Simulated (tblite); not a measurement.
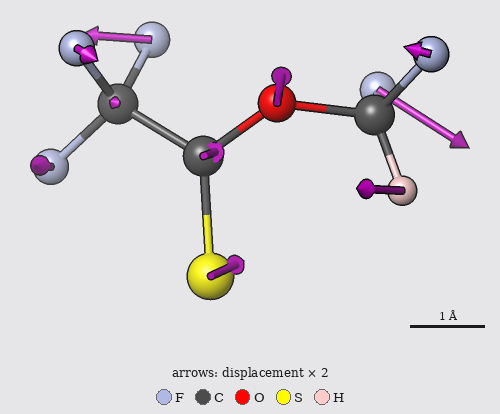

A relaxation of C3HF5OS. The starting structure is drawn; purple arrows show the displacements, magnified 2 times. The two geometries are superimposed by the best rigid fit.

A ball-and-stick model, seen at a tilt.

All numbers below come from GFN2-xTB geometry optimisation, gas phase (tblite 0.8.0). 

> Describe the change and its energy.

An F atom moves most after the best rigid fit: 0.78 Å. Largest moves by element: F 0.78 Å, O 0.63 Å, H 0.54 Å, S 0.46 Å, C 0.35 Å. Some distances before and after: C–F 1.388 → 1.328 Å, C–C 1.477 → 1.532 Å, C–S 1.655 → 1.607 Å, C–O 1.382 → 1.343 Å. Among the angles between lasting bonds that change: O–C–C 119.1° → 109.3°, O–C–S 121.1° → 127.5°, F–C–F 112.6° → 107.6°. Among other motions, groups turn about C–O by about 50°, C–O by about 25°. After 70 geometry steps the energy has fallen by 0.740 eV.
